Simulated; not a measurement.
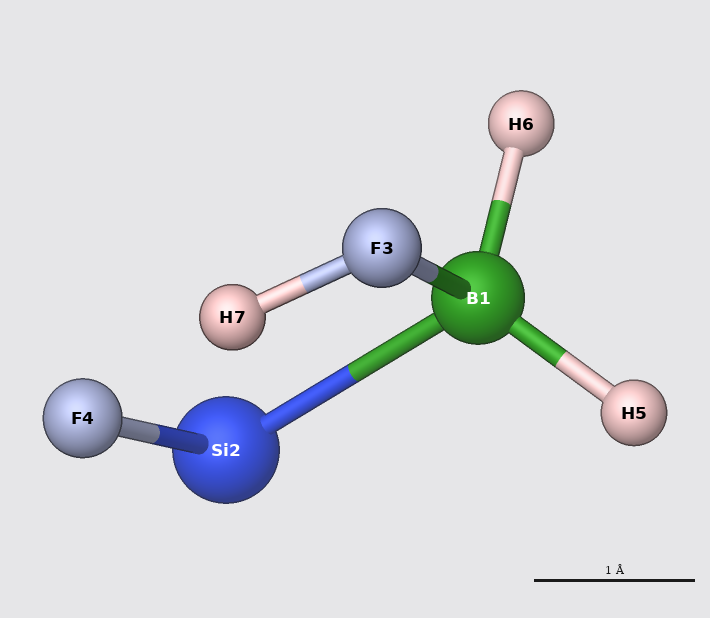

The view is orthographic, and the bar gives the scale. The computed structure is the end point of a PBE-D4/def2-SVP optimisation. No frequency run is at hand to confirm it as a minimum.

Reconstruct the coordinates (Å) as seen: x to the right, y up, z towards the viewer, origin at the mean of the atomic positions.

```xyz
7
BF2H3Si
B    0.71   0.16  -0.34
Si  -0.87  -0.79  -1.20
F    0.10   0.48   1.17
F   -1.77  -0.59   0.34
H    1.68  -0.56  -0.16
H    0.98   1.26  -0.82
H   -0.83   0.04   1.02
```

Time and hardware: the calculation behind this (7 atoms in its input) took 13 s of wall time on 2 threads of AMD EPYC 9R45. The host was shared with other jobs. The program was a development build.
